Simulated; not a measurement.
# KF: crystal structure

KF in the hexagonal space group P6₃/mmc, with a = 4.486 Å and c = 5.278 Å. Cell and atoms were relaxed with r²SCAN.

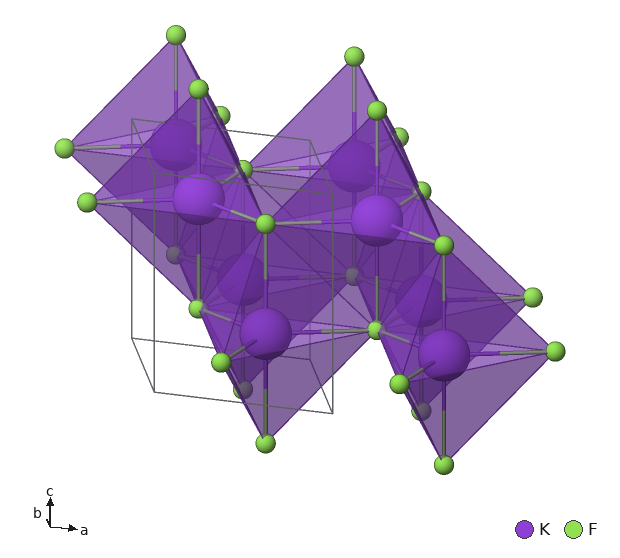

The K atoms sit inside the shaded polyhedra. Thin lines mark the conventional cell. Atoms beyond the cell are drawn where they complete the neighbours of those inside.

Around each K lie five F, at the corners of a trigonal bipyramid, 2.59–2.64 Å away. The KF₅ trigonal bipyramids share edges and corners with one another. Each F is bound to five K. The bonds link all atoms into one three-dimensional net.

The conventional cell holds 2 formula units in 92.0 Å³, which makes a density of 2.10 g/cm³. The structure was constructed for the calculation and doesn't come from an experiment.

The run (cell relaxation, r2SCAN, KF, 4 atoms, k-mesh 6×6×4, cutoff 500 eV) took 36 s on 4 threads of Arm Neoverse V1, shared host.
